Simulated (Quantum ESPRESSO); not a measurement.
# The band structure of SnSe

A single layer of SnSe with a hexagonal cell, 1.6 Å from its lowest to its highest nuclei; a = 3.923 Å in the plane. These bands were taken from a PBE calculation by Quantum ESPRESSO (a plane-wave cutoff of 1415 eV). Dots are the computed points. Zero is the top of the valence band.

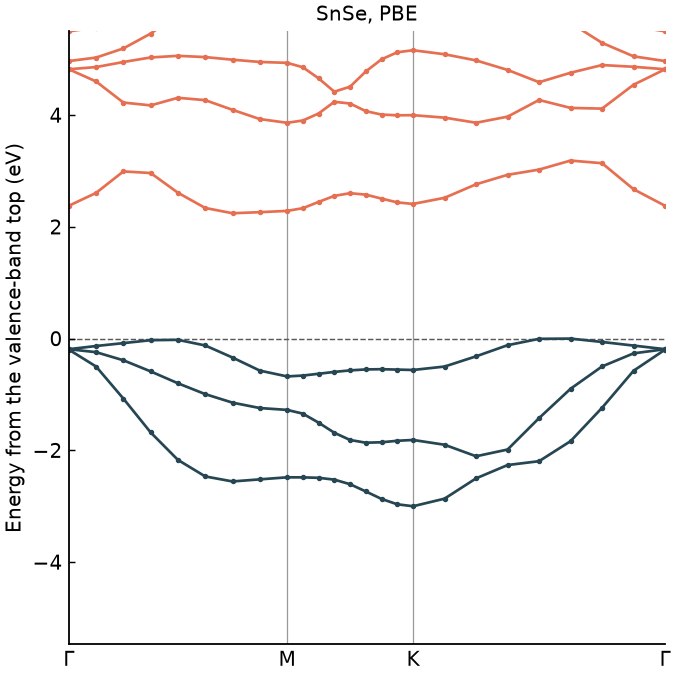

Along this path the valence-band top lies between Γ and K (about 37 % of the way from Γ) and the conduction-band bottom between M and Γ (about 25 % of the way from M). That makes an indirect gap of 2.24 eV. Vertical transitions start at 2.46 eV, between M and Γ (about 38 % of the way from M). The top valence bands (3 of them) reach down to −3.0 eV. Gaps from PBE tend to fall short of measured ones, often by a third or more. Spin–orbit coupling is left out.

| point | highest filled (eV) | lowest empty (eV) | difference (eV) |
| --- | --- | --- | --- |
| Γ | −0.19 | 2.38 | 2.57 |
| M | −0.68 | 2.29 | 2.96 |
| K | −0.56 | 2.41 | 2.97 |

Measured cost of this study's runs, whether or not they are used above (Quantum ESPRESSO's pw.x, PBE, SnSe, 2 atoms, cutoff 104 Ry), all on 4 MPI ranks of Arm Neoverse V1, shared host:

| run | k-mesh | wall time |
| --- | --- | --- |
| SCF | 9×9×1 | 39 s |
| bands at fixed density | – | 23 s |

Each time is that of one step. Some steps read the files of earlier runs, which need not all be listed here.

[This study's Quantum ESPRESSO runs used version 7.5.]
